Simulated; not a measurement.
BH₂SCl₃: molecular dynamics (part 1 of 5)

The run: molecular dynamics of BH₂SCl₃. Method and program: RKS PBE-D4/def2-SVP.

It belongs to a series of runs on one base structure; here: dynamics from the highest image of the converged band. Figures and captions count atoms from 1; the log counts them from 0 in places.

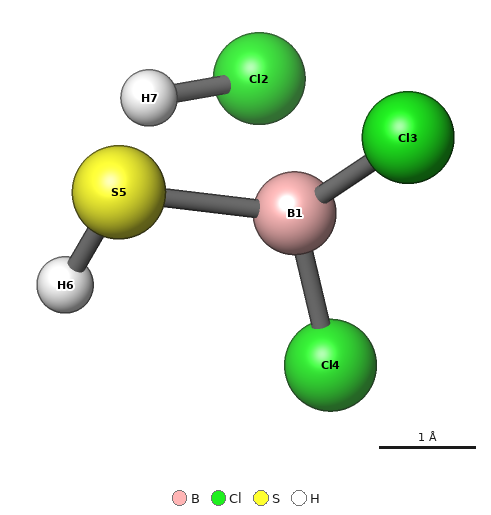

Figure 1. The starting structure (ball-and-stick view, seen at a tilt; atoms are numbered from 1 in the order of the input).

**Input file**
```yaml
crystal:
  periodic: [false, false, false]
  atoms:
    - { symbol: B, position_ang: [0.066056, -0.408545, -0.104865] }
    - { symbol: Cl, position_ang: [-0.168189, 0.10694, 2.02122] }
    - { symbol: Cl, position_ang: [1.588209, 0.344033, -0.636296] }
    - { symbol: Cl, position_ang: [-1.459922, 0.006591, -0.921961] }
    - { symbol: S, position_ang: [0.32429, -2.311757, 0.312479] }
    - { symbol: H, position_ang: [-1.000805, -2.6364, 0.316827] }
    - { symbol: H, position_ang: [0.132561, -1.349764, 1.715997] }
basis:
  gaussian: { orbitals: def2-SVP }
hamiltonian:
  xc: pbe
  dispersion: d4
md:
  timestep: 0.5
  n_steps: 200
  ensemble: nve
  temperature: 100.0
  initial_velocities: maxwell_boltzmann
  seed: 2405
```

Run as:
```bash
dft run input.yaml --threads 2 --pin off --max-ram 3072MiB --backend cpu --events-out ev --progress --plain --runs-dir out
```

**The program's output**
```
Engine: dft, x86_64-unknown-linux-gnu
Functional definition: PBE
  parameter kappa = 0.804
  parameter beta = 0.06672455060314922
  exchange = pbe_x(kappa = kappa, mu = beta*pi^2/3)
  correlation = pbe_c(beta = beta)
1060 factors; their error is unknown
mean field evaluation 1: about -49077.3871 eV, gradient 1.6e1 eV
mean field evaluation 2: about -49076.9512 eV, gradient 2.0e1 eV
mean field evaluation 4: about -49078.0642 eV, gradient 4.7e-1 eV
mean field evaluation 8: about -49078.0048 eV, gradient 6.8e-2 eV
mean field -49078.00485364 eV, -1803.5834121049 hartree, gradient 6.6e-5 eV, S^2 0.000000; 0 other end points of the search recorded, 0 dependent functions left out
the calculation of the forces begins
reference -49078.00488052 eV, -1803.5834130928 hartree; 37, 37 occupied and 59, 59 virtual orbitals, 1060 factors
md step     0: t =     0.00 fs  T =   100.0 K  F+E_penalty+E_count = -49078.28881664 eV  E_kin = 0.064630 eV  conserved = -49078.22418664 eV  (24 SCF iters)
these checks for a lower state are left out or cut short: starts, cluster_reference, orbital_swaps, neighbouring_geometries, increment
1060 factors; their error is unknown
mean field evaluation 16: about -49078.0640 eV, gradient 3.1e-1 eV
mean field -49078.00460677 eV, -1803.5834030325 hartree, gradient 3.6e-5 eV, S^2 0.000000; 0 other end points of the search recorded, 0 dependent functions left out
the calculation of the forces begins
reference -49078.00463363 eV, -1803.5834040197 hartree; 37, 37 occupied and 59, 59 virtual orbitals, 1060 factors
md step     1: t =     0.50 fs  T =    99.7 K  F+E_penalty+E_count = -49078.28860936 eV  E_kin = 0.064424 eV  conserved = -49078.22418510 eV  (26 SCF iters)
[... from here on the SCF iterations and repeated set-up lines of each step are left out, up to the last step ...]
md step     2: t =     1.00 fs  T =    98.7 K  F+E_penalty+E_count = -49078.28800246 eV  E_kin = 0.063821 eV  conserved = -49078.22418190 eV  (26 SCF iters)
md step     3: t =     1.50 fs  T =    97.3 K  F+E_penalty+E_count = -49078.28704407 eV  E_kin = 0.062866 eV  conserved = -49078.22417761 eV  (26 SCF iters)
md step     4: t =     2.00 fs  T =    95.4 K  F+E_penalty+E_count = -49078.28579989 eV  E_kin = 0.061627 eV  conserved = -49078.22417311 eV  (26 SCF iters)
md step     5: t =     2.50 fs  T =    93.1 K  F+E_penalty+E_count = -49078.28434107 eV  E_kin = 0.060172 eV  conserved = -49078.22416888 eV  (26 SCF iters)
md step     6: t =     3.00 fs  T =    90.6 K  F+E_penalty+E_count = -49078.28273319 eV  E_kin = 0.058567 eV  conserved = -49078.22416573 eV  (26 SCF iters)
md step     7: t =     3.50 fs  T =    88.0 K  F+E_penalty+E_count = -49078.28102620 eV  E_kin = 0.056862 eV  conserved = -49078.22416378 eV  (22 SCF iters)
md step     8: t =     4.00 fs  T =    85.2 K  F+E_penalty+E_count = -49078.27925071 eV  E_kin = 0.055088 eV  conserved = -49078.22416299 eV  (23 SCF iters)
md step     9: t =     4.50 fs  T =    82.4 K  F+E_penalty+E_count = -49078.27741909 eV  E_kin = 0.053256 eV  conserved = -49078.22416276 eV  (23 SCF iters)
md step    10: t =     5.00 fs  T =    79.5 K  F+E_penalty+E_count = -49078.27553292 eV  E_kin = 0.051370 eV  conserved = -49078.22416283 eV  (23 SCF iters)
md step    11: t =     5.50 fs  T =    76.5 K  F+E_penalty+E_count = -49078.27359160 eV  E_kin = 0.049429 eV  conserved = -49078.22416239 eV  (23 SCF iters)
md step    12: t =     6.00 fs  T =    73.4 K  F+E_penalty+E_count = -49078.27160283 eV  E_kin = 0.047442 eV  conserved = -49078.22416097 eV  (22 SCF iters)
md step    13: t =     6.50 fs  T =    70.3 K  F+E_penalty+E_count = -49078.26958964 eV  E_kin = 0.045431 eV  conserved = -49078.22415840 eV  (22 SCF iters)
md step    14: t =     7.00 fs  T =    67.2 K  F+E_penalty+E_count = -49078.26759321 eV  E_kin = 0.043438 eV  conserved = -49078.22415481 eV  (22 SCF iters)
md step    15: t =     7.50 fs  T =    64.2 K  F+E_penalty+E_count = -49078.26567080 eV  E_kin = 0.041520 eV  conserved = -49078.22415085 eV  (22 SCF iters)
md step    16: t =     8.00 fs  T =    61.5 K  F+E_penalty+E_count = -49078.26388835 eV  E_kin = 0.039742 eV  conserved = -49078.22414667 eV  (23 SCF iters)
md step    17: t =     8.50 fs  T =    59.1 K  F+E_penalty+E_count = -49078.26231236 eV  E_kin = 0.038169 eV  conserved = -49078.22414316 eV  (20 SCF iters)
md step    18: t =     9.00 fs  T =    57.0 K  F+E_penalty+E_count = -49078.26099913 eV  E_kin = 0.036858 eV  conserved = -49078.22414084 eV  (21 SCF iters)
md step    19: t =     9.50 fs  T =    55.5 K  F+E_penalty+E_count = -49078.25998621 eV  E_kin = 0.035846 eV  conserved = -49078.22413982 eV  (20 SCF iters)
md step    20: t =    10.00 fs  T =    54.4 K  F+E_penalty+E_count = -49078.25928791 eV  E_kin = 0.035147 eV  conserved = -49078.22414055 eV  (26 SCF iters)
md step    21: t =    10.50 fs  T =    53.8 K  F+E_penalty+E_count = -49078.25889309 eV  E_kin = 0.034750 eV  conserved = -49078.22414263 eV  (19 SCF iters)
md step    22: t =    11.00 fs  T =    53.6 K  F+E_penalty+E_count = -49078.25876933 eV  E_kin = 0.034624 eV  conserved = -49078.22414562 eV  (21 SCF iters)
md step    23: t =    11.50 fs  T =    53.7 K  F+E_penalty+E_count = -49078.25886989 eV  E_kin = 0.034721 eV  conserved = -49078.22414892 eV  (20 SCF iters)
md step    24: t =    12.00 fs  T =    54.1 K  F+E_penalty+E_count = -49078.25914336 eV  E_kin = 0.034992 eV  conserved = -49078.22415184 eV  (20 SCF iters)
md step    25: t =    12.50 fs  T =    54.8 K  F+E_penalty+E_count = -49078.25954392 eV  E_kin = 0.035390 eV  conserved = -49078.22415395 eV  (23 SCF iters)
md step    26: t =    13.00 fs  T =    55.5 K  F+E_penalty+E_count = -49078.26003923 eV  E_kin = 0.035884 eV  conserved = -49078.22415485 eV  (22 SCF iters)
md step    27: t =    13.50 fs  T =    56.4 K  F+E_penalty+E_count = -49078.26061537 eV  E_kin = 0.036461 eV  conserved = -49078.22415460 eV  (22 SCF iters)
md step    28: t =    14.00 fs  T =    57.4 K  F+E_penalty+E_count = -49078.26127621 eV  E_kin = 0.037123 eV  conserved = -49078.22415357 eV  (22 SCF iters)
md step    29: t =    14.50 fs  T =    58.6 K  F+E_penalty+E_count = -49078.26203802 eV  E_kin = 0.037886 eV  conserved = -49078.22415234 eV  (22 SCF iters)
md step    30: t =    15.00 fs  T =    60.0 K  F+E_penalty+E_count = -49078.26292004 eV  E_kin = 0.038768 eV  conserved = -49078.22415162 eV  (23 SCF iters)
md step    31: t =    15.50 fs  T =    61.6 K  F+E_penalty+E_count = -49078.26393367 eV  E_kin = 0.039782 eV  conserved = -49078.22415199 eV  (23 SCF iters)
md step    32: t =    16.00 fs  T =    63.3 K  F+E_penalty+E_count = -49078.26507294 eV  E_kin = 0.040919 eV  conserved = -49078.22415355 eV  (23 SCF iters)
md step    33: t =    16.50 fs  T =    65.2 K  F+E_penalty+E_count = -49078.26631028 eV  E_kin = 0.042154 eV  conserved = -49078.22415673 eV  (23 SCF iters)
md step    34: t =    17.00 fs  T =    67.2 K  F+E_penalty+E_count = -49078.26759582 eV  E_kin = 0.043435 eV  conserved = -49078.22416087 eV  (26 SCF iters)
md step    35: t =    17.50 fs  T =    69.2 K  F+E_penalty+E_count = -49078.26886480 eV  E_kin = 0.044700 eV  conserved = -49078.22416515 eV  (26 SCF iters)
md step    36: t =    18.00 fs  T =    71.0 K  F+E_penalty+E_count = -49078.27004871 eV  E_kin = 0.045880 eV  conserved = -49078.22416907 eV  (26 SCF iters)
md step    37: t =    18.50 fs  T =    72.6 K  F+E_penalty+E_count = -49078.27108679 eV  E_kin = 0.046915 eV  conserved = -49078.22417173 eV  (26 SCF iters)
md step    38: t =    19.00 fs  T =    73.9 K  F+E_penalty+E_count = -49078.27193770 eV  E_kin = 0.047765 eV  conserved = -49078.22417270 eV  (26 SCF iters)
md step    39: t =    19.50 fs  T =    74.9 K  F+E_penalty+E_count = -49078.27258627 eV  E_kin = 0.048414 eV  conserved = -49078.22417177 eV  (26 SCF iters)
md step    40: t =    20.00 fs  T =    75.6 K  F+E_penalty+E_count = -49078.27304582 eV  E_kin = 0.048876 eV  conserved = -49078.22416951 eV  (26 SCF iters)
md step    41: t =    20.50 fs  T =    76.1 K  F+E_penalty+E_count = -49078.27335377 eV  E_kin = 0.049188 eV  conserved = -49078.22416615 eV  (26 SCF iters)
md step    42: t =    21.00 fs  T =    76.4 K  F+E_penalty+E_count = -49078.27356488 eV  E_kin = 0.049403 eV  conserved = -49078.22416224 eV  (26 SCF iters)
md step    43: t =    21.50 fs  T =    76.7 K  F+E_penalty+E_count = -49078.27374168 eV  E_kin = 0.049583 eV  conserved = -49078.22415855 eV  (25 SCF iters)
md step    44: t =    22.00 fs  T =    77.0 K  F+E_penalty+E_count = -49078.27394451 eV  E_kin = 0.049789 eV  conserved = -49078.22415547 eV  (25 SCF iters)
md step    45: t =    22.50 fs  T =    77.5 K  F+E_penalty+E_count = -49078.27422471 eV  E_kin = 0.050071 eV  conserved = -49078.22415353 eV  (25 SCF iters)
md step    46: t =    23.00 fs  T =    78.1 K  F+E_penalty+E_count = -49078.27461944 eV  E_kin = 0.050467 eV  conserved = -49078.22415215 eV  (25 SCF iters)
md step    47: t =    23.50 fs  T =    78.9 K  F+E_penalty+E_count = -49078.27515366 eV  E_kin = 0.051002 eV  conserved = -49078.22415135 eV  (25 SCF iters)
md step    48: t =    24.00 fs  T =    80.0 K  F+E_penalty+E_count = -49078.27584339 eV  E_kin = 0.051693 eV  conserved = -49078.22415071 eV  (25 SCF iters)
md step    49: t =    24.50 fs  T =    81.3 K  F+E_penalty+E_count = -49078.27670325 eV  E_kin = 0.052554 eV  conserved = -49078.22414975 eV  (25 SCF iters)
md step    50: t =    25.00 fs  T =    82.9 K  F+E_penalty+E_count = -49078.27775502 eV  E_kin = 0.053607 eV  conserved = -49078.22414806 eV  (24 SCF iters)
md step    51: t =    25.50 fs  T =    84.9 K  F+E_penalty+E_count = -49078.27903485 eV  E_kin = 0.054890 eV  conserved = -49078.22414499 eV  (25 SCF iters)
md step    52: t =    26.00 fs  T =    87.4 K  F+E_penalty+E_count = -49078.28059906 eV  E_kin = 0.056458 eV  conserved = -49078.22414093 eV  (25 SCF iters)
md step    53: t =    26.50 fs  T =    90.3 K  F+E_penalty+E_count = -49078.28252267 eV  E_kin = 0.058387 eV  conserved = -49078.22413603 eV  (25 SCF iters)
md step    54: t =    27.00 fs  T =    94.0 K  F+E_penalty+E_count = -49078.28489461 eV  E_kin = 0.060764 eV  conserved = -49078.22413091 eV  (25 SCF iters)
md step    55: t =    27.50 fs  T =    98.5 K  F+E_penalty+E_count = -49078.28780769 eV  E_kin = 0.063681 eV  conserved = -49078.22412694 eV  (25 SCF iters)
md step    56: t =    28.00 fs  T =   104.0 K  F+E_penalty+E_count = -49078.29134374 eV  E_kin = 0.067219 eV  conserved = -49078.22412452 eV  (25 SCF iters)
md step    57: t =    28.50 fs  T =   110.5 K  F+E_penalty+E_count = -49078.29556233 eV  E_kin = 0.071438 eV  conserved = -49078.22412437 eV  (25 SCF iters)
md step    58: t =    29.00 fs  T =   118.2 K  F+E_penalty+E_count = -49078.30049083 eV  E_kin = 0.076364 eV  conserved = -49078.22412673 eV  (25 SCF iters)
md step    59: t =    29.50 fs  T =   126.9 K  F+E_penalty+E_count = -49078.30612203 eV  E_kin = 0.081991 eV  conserved = -49078.22413146 eV  (25 SCF iters)
md step    60: t =    30.00 fs  T =   136.6 K  F+E_penalty+E_count = -49078.31241861 eV  E_kin = 0.088281 eV  conserved = -49078.22413725 eV  (25 SCF iters)
md step    61: t =    30.50 fs  T =   147.3 K  F+E_penalty+E_count = -49078.31932755 eV  E_kin = 0.095185 eV  conserved = -49078.22414283 eV  (25 SCF iters)
md step    62: t =    31.00 fs  T =   158.8 K  F+E_penalty+E_count = -49078.32679913 eV  E_kin = 0.102652 eV  conserved = -49078.22414711 eV  (25 SCF iters)
md step    63: t =    31.50 fs  T =   171.2 K  F+E_penalty+E_count = -49078.33480735 eV  E_kin = 0.110659 eV  conserved = -49078.22414872 eV  (25 SCF iters)
md step    64: t =    32.00 fs  T =   184.5 K  F+E_penalty+E_count = -49078.34336918 eV  E_kin = 0.119222 eV  conserved = -49078.22414669 eV  (26 SCF iters, 3 dispersion substeps)
md step    65: t =    32.50 fs  T =   198.7 K  F+E_penalty+E_count = -49078.35255626 eV  E_kin = 0.128416 eV  conserved = -49078.22414071 eV  (24 SCF iters, 3 dispersion substeps)
md step    66: t =    33.00 fs  T =   214.1 K  F+E_penalty+E_count = -49078.36249579 eV  E_kin = 0.138364 eV  conserved = -49078.22413188 eV  (24 SCF iters, 3 dispersion substeps)
md step    67: t =    33.50 fs  T =   230.9 K  F+E_penalty+E_count = -49078.37335530 eV  E_kin = 0.149234 eV  conserved = -49078.22412171 eV  (25 SCF iters, 3 dispersion substeps)
md step    68: t =    34.00 fs  T =   249.4 K  F+E_penalty+E_count = -49078.38531461 eV  E_kin = 0.161202 eV  conserved = -49078.22411300 eV  (24 SCF iters, 3 dispersion substeps)
md step    69: t =    34.50 fs  T =   269.9 K  F+E_penalty+E_count = -49078.39852399 eV  E_kin = 0.174415 eV  conserved = -49078.22410867 eV  (24 SCF iters, 3 dispersion substeps)
md step    70: t =    35.00 fs  T =   292.4 K  F+E_penalty+E_count = -49078.41305850 eV  E_kin = 0.188947 eV  conserved = -49078.22411130 eV  (25 SCF iters, 3 dispersion substeps)
md step    71: t =    35.50 fs  T =   316.8 K  F+E_penalty+E_count = -49078.42887846 eV  E_kin = 0.204756 eV  conserved = -49078.22412274 eV  (25 SCF iters, 3 dispersion substeps)
md step    72: t =    36.00 fs  T =   343.0 K  F+E_penalty+E_count = -49078.44580655 eV  E_kin = 0.221664 eV  conserved = -49078.22414266 eV  (24 SCF iters, 3 dispersion substeps)
md step    73: t =    36.50 fs  T =   370.4 K  F+E_penalty+E_count = -49078.46353383 eV  E_kin = 0.239365 eV  conserved = -49078.22416896 eV  (24 SCF iters, 3 dispersion substeps)
md step    74: t =    37.00 fs  T =   398.4 K  F+E_penalty+E_count = -49078.48165547 eV  E_kin = 0.257458 eV  conserved = -49078.22419776 eV  (25 SCF iters, 3 dispersion substeps)
md step    75: t =    37.50 fs  T =   426.3 K  F+E_penalty+E_count = -49078.49973259 eV  E_kin = 0.275508 eV  conserved = -49078.22422429 eV  (25 SCF iters, 3 dispersion substeps)
md step    76: t =    38.00 fs  T =   453.5 K  F+E_penalty+E_count = -49078.51736716 eV  E_kin = 0.293123 eV  conserved = -49078.22424400 eV  (24 SCF iters, 3 dispersion substeps)
md step    77: t =    38.50 fs  T =   479.7 K  F+E_penalty+E_count = -49078.53427342 eV  E_kin = 0.310020 eV  conserved = -49078.22425381 eV  (24 SCF iters, 3 dispersion substeps)
md step    78: t =    39.00 fs  T =   504.5 K  F+E_penalty+E_count = -49078.55032853 eV  E_kin = 0.326077 eV  conserved = -49078.22425183 eV  (24 SCF iters, 3 dispersion substeps)
md step    79: t =    39.50 fs  T =   528.2 K  F+E_penalty+E_count = -49078.56559476 eV  E_kin = 0.341356 eV  conserved = -49078.22423919 eV  (24 SCF iters, 3 dispersion substeps)
md step    80: t =    40.00 fs  T =   551.0 K  F+E_penalty+E_count = -49078.58030435 eV  E_kin = 0.356086 eV  conserved = -49078.22421879 eV  (24 SCF iters, 3 dispersion substeps)
md step    81: t =    40.50 fs  T =   573.4 K  F+E_penalty+E_count = -49078.59481360 eV  E_kin = 0.370619 eV  conserved = -49078.22419483 eV  (24 SCF iters, 3 dispersion substeps)
md step    82: t =    41.00 fs  T =   596.3 K  F+E_penalty+E_count = -49078.60953427 eV  E_kin = 0.385362 eV  conserved = -49078.22417273 eV  (25 SCF iters, 3 dispersion substeps)
md step    83: t =    41.50 fs  T =   620.0 K  F+E_penalty+E_count = -49078.62485150 eV  E_kin = 0.400694 eV  conserved = -49078.22415755 eV  (24 SCF iters, 3 dispersion substeps)
md step    84: t =    42.00 fs  T =   645.0 K  F+E_penalty+E_count = -49078.64104279 eV  E_kin = 0.416889 eV  conserved = -49078.22415362 eV  (24 SCF iters, 3 dispersion substeps)
md step    85: t =    42.50 fs  T =   671.6 K  F+E_penalty+E_count = -49078.65820802 eV  E_kin = 0.434044 eV  conserved = -49078.22416405 eV  (24 SCF iters, 3 dispersion substeps)
md step    86: t =    43.00 fs  T =   699.4 K  F+E_penalty+E_count = -49078.67622072 eV  E_kin = 0.452030 eV  conserved = -49078.22419030 eV  (25 SCF iters, 3 dispersion substeps)
md step    87: t =    43.50 fs  T =   728.0 K  F+E_penalty+E_count = -49078.69470843 eV  E_kin = 0.470477 eV  conserved = -49078.22423115 eV  (23 SCF iters, 3 dispersion substeps)
md step    88: t =    44.00 fs  T =   756.3 K  F+E_penalty+E_count = -49078.71307079 eV  E_kin = 0.488788 eV  conserved = -49078.22428292 eV  (24 SCF iters, 3 dispersion substeps)
md step    89: t =    44.50 fs  T =   783.2 K  F+E_penalty+E_count = -49078.73053803 eV  E_kin = 0.506199 eV  conserved = -49078.22433934 eV  (24 SCF iters, 3 dispersion substeps)
md step    90: t =    45.00 fs  T =   807.5 K  F+E_penalty+E_count = -49078.74626945 eV  E_kin = 0.521877 eV  conserved = -49078.22439209 eV  (24 SCF iters, 3 dispersion substeps)
md step    91: t =    45.50 fs  T =   827.9 K  F+E_penalty+E_count = -49078.75948197 eV  E_kin = 0.535050 eV  conserved = -49078.22443247 eV  (24 SCF iters, 3 dispersion substeps)
md step    92: t =    46.00 fs  T =   843.5 K  F+E_penalty+E_count = -49078.76958504 eV  E_kin = 0.545132 eV  conserved = -49078.22445307 eV  (24 SCF iters, 3 dispersion substeps)
md step    93: t =    46.50 fs  T =   853.8 K  F+E_penalty+E_count = -49078.77628941 eV  E_kin = 0.551838 eV  conserved = -49078.22445118 eV  (24 SCF iters, 3 dispersion substeps)
md step    94: t =    47.00 fs  T =   859.1 K  F+E_penalty+E_count = -49078.77964858 eV  E_kin = 0.555218 eV  conserved = -49078.22443029 eV  (24 SCF iters, 3 dispersion substeps)
md step    95: t =    47.50 fs  T =   859.7 K  F+E_penalty+E_count = -49078.78000604 eV  E_kin = 0.555606 eV  conserved = -49078.22440004 eV  (24 SCF iters, 3 dispersion substeps)
md step    96: t =    48.00 fs  T =   856.4 K  F+E_penalty+E_count = -49078.77784884 eV  E_kin = 0.553475 eV  conserved = -49078.22437402 eV  (24 SCF iters, 3 dispersion substeps)
md step    97: t =    48.50 fs  T =   849.8 K  F+E_penalty+E_count = -49078.77360638 eV  E_kin = 0.549242 eV  conserved = -49078.22436469 eV  (24 SCF iters, 3 dispersion substeps)
md step    98: t =    49.00 fs  T =   840.3 K  F+E_penalty+E_count = -49078.76746800 eV  E_kin = 0.543090 eV  conserved = -49078.22437813 eV  (24 SCF iters, 3 dispersion substeps)
md step    99: t =    49.50 fs  T =   827.6 K  F+E_penalty+E_count = -49078.75929621 eV  E_kin = 0.534885 eV  conserved = -49078.22441077 eV  (24 SCF iters, 3 dispersion substeps)
md step   100: t =    50.00 fs  T =   811.1 K  F+E_penalty+E_count = -49078.74868011 eV  E_kin = 0.524229 eV  conserved = -49078.22445127 eV  (24 SCF iters, 3 dispersion substeps)
md step   101: t =    50.50 fs  T =   790.1 K  F+E_penalty+E_count = -49078.73511098 eV  E_kin = 0.510628 eV  conserved = -49078.22448347 eV  (24 SCF iters, 3 dispersion substeps)
md step   102: t =    51.00 fs  T =   763.9 K  F+E_penalty+E_count = -49078.71822006 eV  E_kin = 0.493727 eV  conserved = -49078.22449344 eV  (24 SCF iters, 3 dispersion substeps)
md step   103: t =    51.50 fs  T =   732.7 K  F+E_penalty+E_count = -49078.69798940 eV  E_kin = 0.473516 eV  conserved = -49078.22447297 eV  (24 SCF iters, 3 dispersion substeps)
md step   104: t =    52.00 fs  T =   697.0 K  F+E_penalty+E_count = -49078.67487313 eV  E_kin = 0.450452 eV  conserved = -49078.22442118 eV  (24 SCF iters, 3 dispersion substeps)
md step   105: t =    52.50 fs  T =   658.3 K  F+E_penalty+E_count = -49078.64980310 eV  E_kin = 0.425459 eV  conserved = -49078.22434449 eV  (24 SCF iters, 3 dispersion substeps)
md step   106: t =    53.00 fs  T =   618.7 K  F+E_penalty+E_count = -49078.62408892 eV  E_kin = 0.399835 eV  conserved = -49078.22425388 eV  (24 SCF iters, 3 dispersion substeps)
md step   107: t =    53.50 fs  T =   580.4 K  F+E_penalty+E_count = -49078.59924896 eV  E_kin = 0.375088 eV  conserved = -49078.22416082 eV  (24 SCF iters, 3 dispersion substeps)
md step   108: t =    54.00 fs  T =   545.8 K  F+E_penalty+E_count = -49078.57681894 eV  E_kin = 0.352742 eV  conserved = -49078.22407708 eV  (24 SCF iters, 3 dispersion substeps)
md step   109: t =    54.50 fs  T =   517.0 K  F+E_penalty+E_count = -49078.55816772 eV  E_kin = 0.334156 eV  conserved = -49078.22401211 eV  (24 SCF iters, 3 dispersion substeps)
md step   110: t =    55.00 fs  T =   495.7 K  F+E_penalty+E_count = -49078.54434828 eV  E_kin = 0.320376 eV  conserved = -49078.22397213 eV  (24 SCF iters, 3 dispersion substeps)
```

Timing: a run of the PBE-D4/def2-SVP dynamics calculation behind this (7 atoms in its input) took 5 min of wall time on 2 threads of Intel Xeon Platinum 8259CL (Skylake/Cascade Lake), with a peak memory of 0.17 GiB. The host was shared, and the program was a development build.
